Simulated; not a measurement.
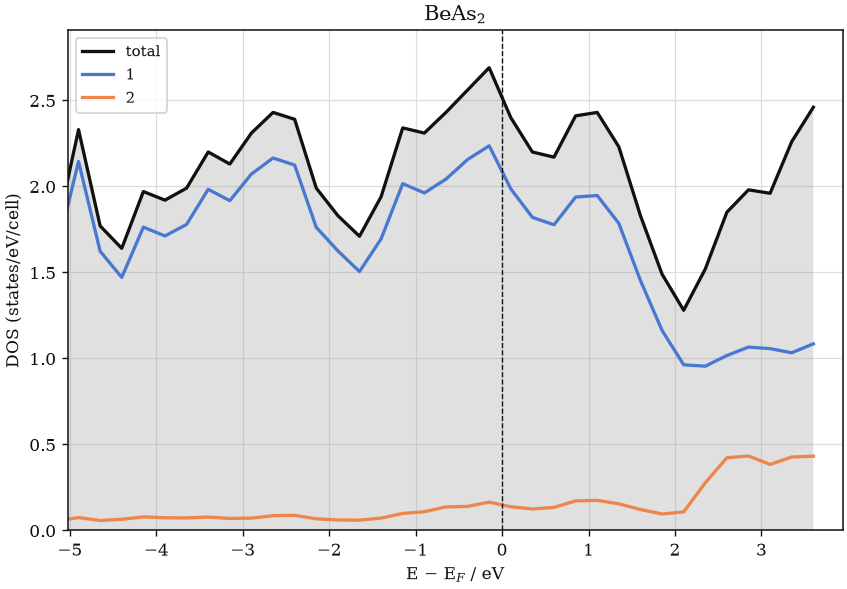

Density of states. Energies are counted from the Fermi level. The partial curves are projected on Löwdin-orthogonalised atomic shells.

Calculation on BeAs2, space group C2/m, 6 atoms in the cell.

Level of theory: DFT with PBE, PAW plane waves, no spin polarisation, 6×6×6 k mesh, 420 eV cutoff.

Q: The numbered curves are projections. Which is which? The candidates: As, Be.

A: 1 is As; 2 is Be.

Q: Metal or insulator, and how many states lie at the Fermi level?

A: It is a metal. The density of states at the Fermi level is about 2.5 per eV and cell (mean within 0.25 eV), or 0.42 per atom.

The structure was built from a prototype or by substitution, so it need not be a known phase. The atoms aren't at rest in this cell (largest force 1.8 eV/Å), so the relaxed material can differ. The cell is at 23 GPa in this functional.

The run behind this (6 atoms in its input) needed 1.9 min of wall time on one thread (processor not recorded). The program was a development build.
